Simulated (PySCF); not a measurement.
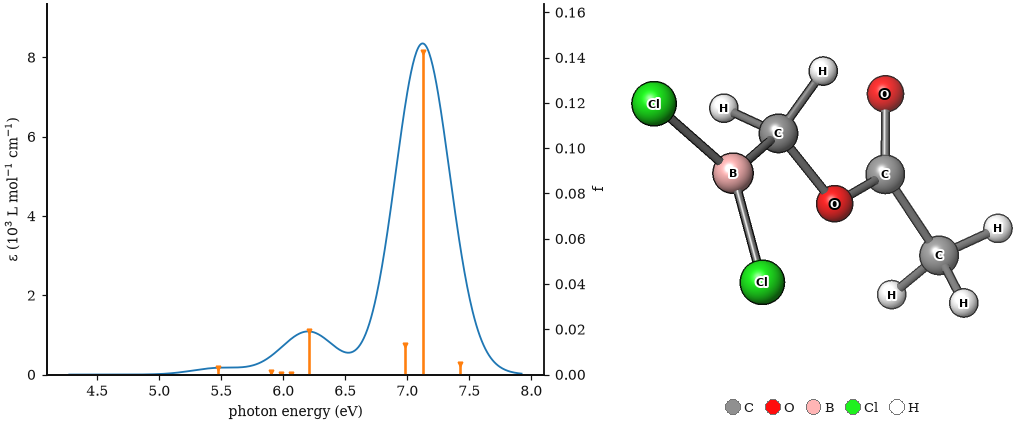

Computed absorption of C₃H₅BCl₂O₂, SMILES CC(=O)OCB(Cl)Cl. Vertical TDDFT excitations, B3LYP/def2-SVPD in PySCF 2.14.0, at a GFN2-xTB geometry (no frequency check), gas phase. Only the first 8 singlet excitations are included; each is broadened by a Gaussian of 1/e half-width 0.30 eV. Sticks give oscillator strengths (right axis).

> Where is the lowest singlet, and is it bright?

S1 lies at 5.47 eV (226 nm) with f = 0.003, mainly HOMO → LUMO (98 %); it is dark or nearly so.

> Does any vertical transition fall in the visible?

No singlet lies below 3.1 eV (beyond 400 nm), so at this level no vertical transition falls in the visible.

Caveats: the tight-binding geometry is rougher than a DFT one and adds to the error; one conformer of a flexible molecule; core orbitals are frozen in the response.

Cost: the TDDFT B3LYP/def2-SVPD run behind this (13 atoms in its input) took 2 min of wall time on one thread of Intel Xeon at 2.5 GHz, with a peak memory of 0.81 GiB. The host was shared with other jobs.
